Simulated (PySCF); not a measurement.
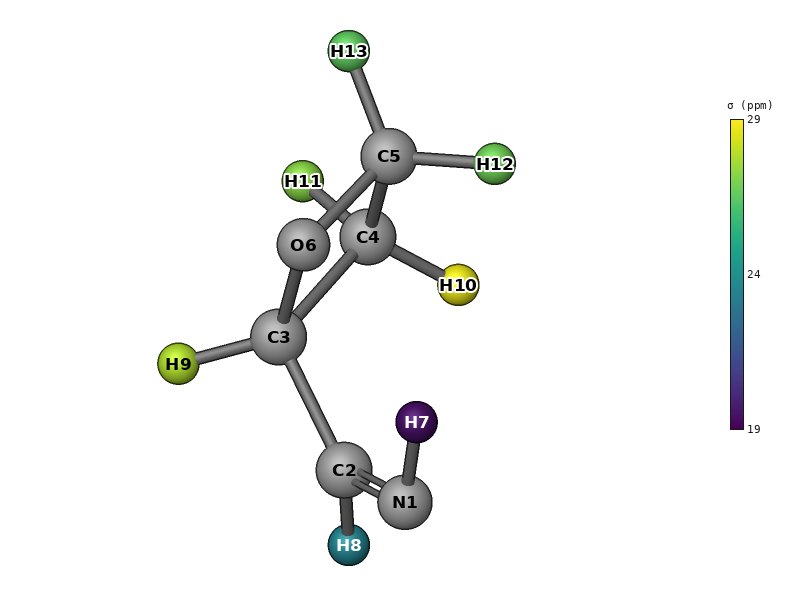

Atoms are coloured by their isotropic NMR shieldings (H only, the others grey). Geometry: a distorted geometry made from a computed GFN2-xTB structure, not a minimum. Level of theory: GIAO PBE0/pcSseg-1 NMR shielding, non-relativistic, gas phase (PySCF 2.14.0).

**Which H atom is the most shielded (lowest chemical shift)?**

H10 (28.63 ppm).

**Which H atom is the least shielded (highest chemical shift)?**

H7 (19.44 ppm).

**How wide is the range of H shifts?**

9.19 ppm.

Give the isotropic NMR shieldings of the H atoms atom by atom.

```json
{"atom": "H7", "σ (ppm)": "19.44"}
{"atom": "H8", "σ (ppm)": "23.45"}
{"atom": "H9", "σ (ppm)": "27.81"}
{"atom": "H10", "σ (ppm)": "28.63"}
{"atom": "H11", "σ (ppm)": "27.22"}
{"atom": "H12", "σ (ppm)": "26.84"}
{"atom": "H13", "σ (ppm)": "26.57"}
```

Time and hardware: the PBE0/pcSseg-1 NMR shielding run behind this (13 atoms in its input) took 18 s on one thread (processor not recorded).
